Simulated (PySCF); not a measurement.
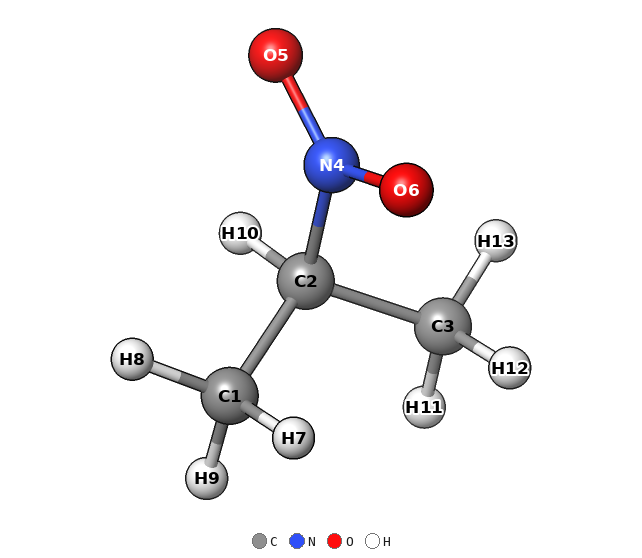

The computed structure is the end point of a PBE0-D3(BJ)/def2-TZVP optimisation. No frequency run is at hand to confirm it as a minimum. Method: GIAO ωB97X-D/pcSseg-2 NMR shielding, non-relativistic, gas phase (PySCF 2.14.0), and the same with a continuum solvent (IEF-PCM, Bondi radii x 1.2, gas-phase geometry).

How do dipole (D), HOMO–LUMO gap (eV), σ(O5) (ppm), σ(O6) (ppm), σ(N4) (ppm) change in chloroform (ε = 4.7)?

| medium | dipole (D) | HOMO–LUMO gap (eV) | σ(O5) (ppm) | σ(O6) (ppm) | σ(N4) (ppm) |
| --- | --- | --- | --- | --- | --- |
| gas phase | 3.95 | 10.71 | −348.8 | −309.3 | −182.5 |
| chloroform | 4.63 | 10.73 | −329.6 | −297.4 | −191.5 |

Timing: two timed runs behind this (wB97X-D/pcSseg-2 NMR shielding; inputs of 13 atoms) took 60 s of wall time each, on one thread of Intel Xeon Platinum 8488C. The hosts were shared with other jobs, which can slow a run.
